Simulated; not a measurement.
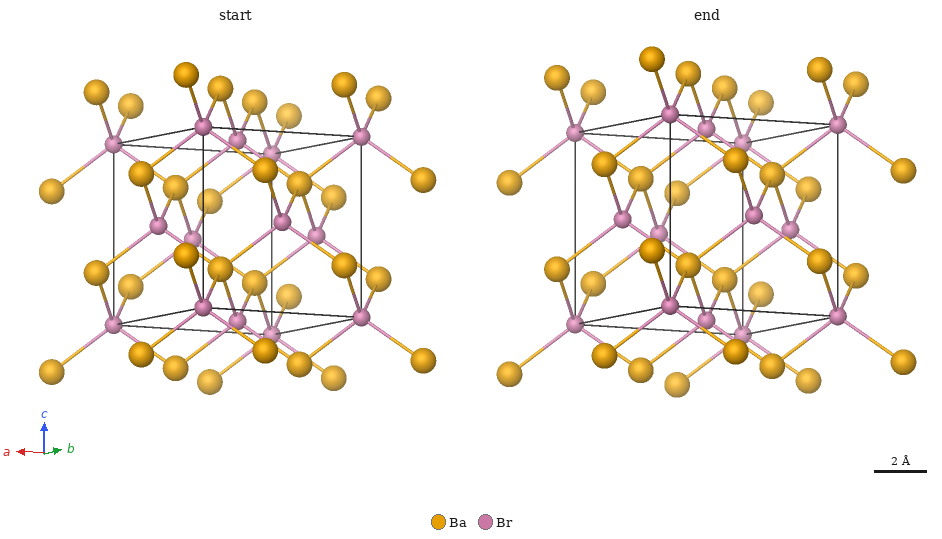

The structure of solid BaBr (a generated structure, set up in F-43m) (coarse preliminary run) before (left) and after (right) a relaxation, at one scale.

A ball-and-stick model of the conventional cell (4 times the calculation's cell), seen from a free direction. Lengths and directions refer to the drawn axes.

Computed with DFT PBE, scalar-relativistic, plane waves, PAW. Settings: plane-wave cutoff 420 eV; k-point mesh 4 × 4 × 4; occupations gaussian; smearing width 0.1 eV; no spin polarisation; cell and atoms relaxed; force threshold 0.04 eV/Å; at most 70 steps.

> Summarise the run.

Over 2 accepted moves (3 points after the start) the energy falls by 98.4 meV per atom. All forces vanish by symmetry, so only the cell relaxes. Pressure: 4.05 GPa at the start and 0.14 GPa at the end. The SCF was repeated once at an unchanged geometry on a basis and grid sized afresh for the cell, which shifted the energy by 0.2 meV per atom at most. The atoms keep their places relative to the cell (all moves are under 0.005 Å). The volume changes by +19.1 %, with a = b = c 7.106 → 7.533 Å (+6.0 %). Near-neighbour distances that change, for instance: Ba–Br 3.077 → 3.262 Å. The space group stays F-43m (No. 216). Cost: 10 s on 1 thread of Intel(R) Xeon(R) Platinum 8259CL CPU @ 2.50GHz (Skylake/Cascade Lake), with other jobs on the host, peak memory 0.41 GiB.
